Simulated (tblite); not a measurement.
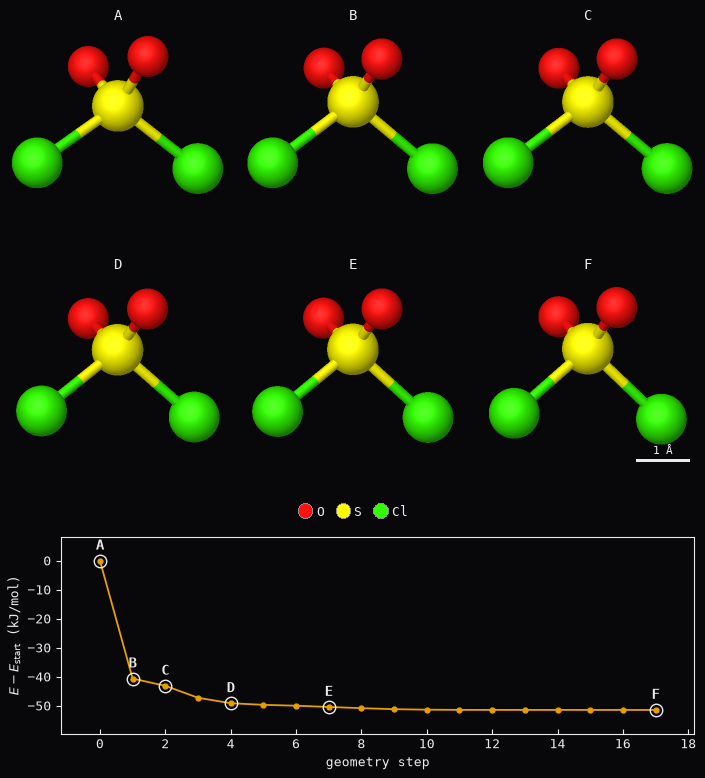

Frames of a relaxation of SO2Cl2, marked on the history of the run. A ball-and-stick model, seen at a tilt.

Method: tblite, GFN2-xTB geometry optimisation, gas phase. 

> Describe the path.

The energy falls by 51.4 kJ/mol in 17 geometry steps. The atom that moves furthest after the best rigid fit is a Cl atom (0.14 Å). By element the largest moves are Cl 0.14 Å, S 0.12 Å, O 0.04 Å. Among the contacts that change: O–S 1.519 → 1.418 Å, O–S 1.485 → 1.418 Å, Cl–S 2.072 → 2.039 Å, Cl–S 2.049 → 2.038 Å. Bond angles that change, for instance: Cl–S–Cl 112.4° → 101.1°, O–S–O 110.9° → 120.7°. From step 0 to 1: the S atom moves most (0.08 Å), energy −40.6 kJ/mol. From step 1 to 2: energy −2.50 kJ/mol. From step 2 to 4: a Cl atom moves most (0.07 Å), energy −5.99 kJ/mol. From step 4 to 7: a Cl atom moves most (0.03 Å), energy −1.29 kJ/mol. From step 7 to 17: Cl atoms move most (0.05 Å), energy −1.03 kJ/mol.

```tsv
step	E − E(0), kJ/mol
0	0.00
1	-40.64
2	-43.14
3	-47.25
4	-49.13
5	-49.69
6	-49.99
7	-50.42
8	-50.84
9	-51.19
10	-51.36
11	-51.43
12	-51.44
13	-51.44
14	-51.44
15	-51.45
16	-51.45
17	-51.45
```

Timing: the GFN2-xTB geometry optimisation behind this (5 atoms in its input) took 0.08 s of wall time on one thread of Arm Neoverse V1, with a peak memory of 0.23 GiB. The host was shared with other jobs, which can slow a run.
